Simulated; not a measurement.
# The crystal structure of Ga₂O₃

Ga₂O₃ (space group R3̄c, No. 167); a = 4.950 Å and c = 13.306 Å. The picture shows the structure after relaxing cell and atoms with LDA.

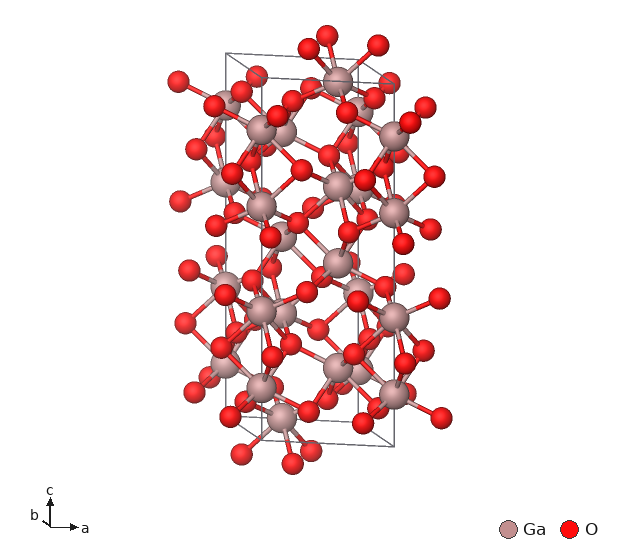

The frame is the conventional cell. Atoms beyond the cell are drawn where they complete the neighbours of those inside.

## Read from the plot

1. How many O atoms surround each Ga, and how far away?
2. And seen from O: to which atoms is it bound?
3. Which formula do these two numbers give?

## Answers

1. Six O, three at 1.91 Å and three at 2.06 Å.
2. To four Ga.
3. Each Ga has 6 bonds to O and each O has 4 to Ga, so there are 6/4 O for each Ga: Ga₂O₃.

The run (cell relaxation, LDA, Ga2O3, 10 atoms, k-mesh 6×6×6, cutoff 420 eV) took 6.5 s on 8 threads of Arm Neoverse N1, shared host.
